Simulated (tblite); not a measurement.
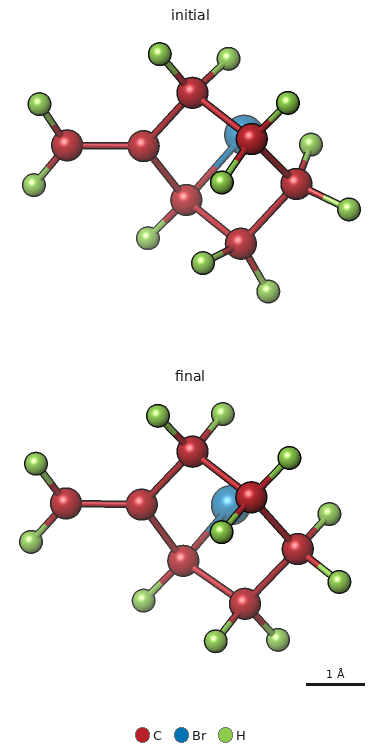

The structure of C₇H₁₁Br before (top) and after (bottom) a relaxation, at one scale.

A ball-and-stick model, seen from a free direction.

Computed with GFN2-xTB geometry optimisation, gas phase in tblite. 

Question: What changed between the two?

Answer: The atom that moves furthest after the best rigid fit is an H atom (0.44 Å). Largest moves by element: H 0.44 Å, Br 0.38 Å, C 0.15 Å. Among the contacts that change: Br–H 2.201 → 2.900 Å, Br–C 2.953 → 3.353 Å, Br–C 1.954 → 1.992 Å, C–H 1.127 → 1.094 Å. Bond angles that change, for instance: Br–C–H 111.5° → 103.7°, C–C–C 105.1° → 111.6°, C–C–C 104.2° → 110.2°. Groups turn about C–C by about 25°. The energy falls by 17.9 kcal/mol in 50 geometry steps.

The GFN2-xTB geometry optimisation behind this (19 atoms in its input) took 0.62 s of wall time on one thread of Arm Neoverse N1, with a peak memory of 0.18 GiB. The host was shared with other jobs, which can slow a run.
